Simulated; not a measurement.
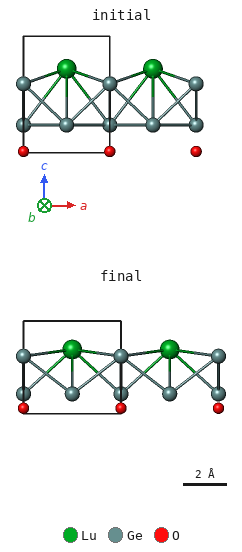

The structure of solid LuGe3O (a generated structure, set up in P4mm) (coarse preliminary run) before (top) and after (bottom) a relaxation, at one scale.

The picture is a ball-and-stick view of the cell of the calculation, repeated 2 × 1 × 1 with one cell outlined, seen along the b axis.

The calculation used an electronic-structure code, DFT PBE, scalar-relativistic, plane waves, PAW. Set-up: plane-wave cutoff 420 eV; k-point mesh 4 × 4 × 4; occupations gaussian; smearing width 0.1 eV; no spin polarisation; cell and atoms relaxed; force threshold 0.04 eV/Å; at most 70 steps.

Question: Summarise the run.

Answer: The atom that moves furthest relative to the cell is the O atom (0.21 Å along +c). Largest moves by element: O 0.21 Å, Lu 0.12 Å, Ge 0.12 Å. Cell: a = b 4.023 → 4.543 Å (+12.9 %), c 5.420 → 4.320 Å (−20.3 %). Volume +1.7 %. Near-neighbour distances that change, for instance: Ge–O 2.268 → 1.896 Å, Ge–Ge 2.845 → 3.213 Å, Lu–O 3.248 → 3.581 Å, Ge–Lu 2.930 → 3.228 Å. Among the angles between lasting bonds that change: Lu–Ge–Lu 75.0° → 95.3°, Lu–Ge–Lu 106.8° → 87.1°, Lu–Ge–Lu 71.5° → 90.5°. The space group stays P4mm (No. 99). After 14 accepted moves (18 points after the start) the energy has fallen by 200 meV per atom. The largest force component goes from 1.1 to 0.023 eV/Å. The pressure goes from 3.80 to −0.15 GPa. The line search rejected the trial steps at points 3, 8 of the run, counted from 0. At 2 points the geometry stayed and the basis and grid were re-selected for the new cell (energy shift of 11.8 meV per atom at most each time).

Limits of the set-up: the k-point mesh may be coarse for a cell with partly filled bands.

The PBE cell relaxation behind this (5 atoms in its input) needed 3.6 min of wall time on one thread of Arm Neoverse V1, with a peak memory of 0.37 GiB. Command: `dft run input.yaml --threads 1 --pin off --max-ram 2560MiB --backend cpu --events-out ev --progress --plain --runs-dir out`. The host was shared with other jobs. The program was a development build.
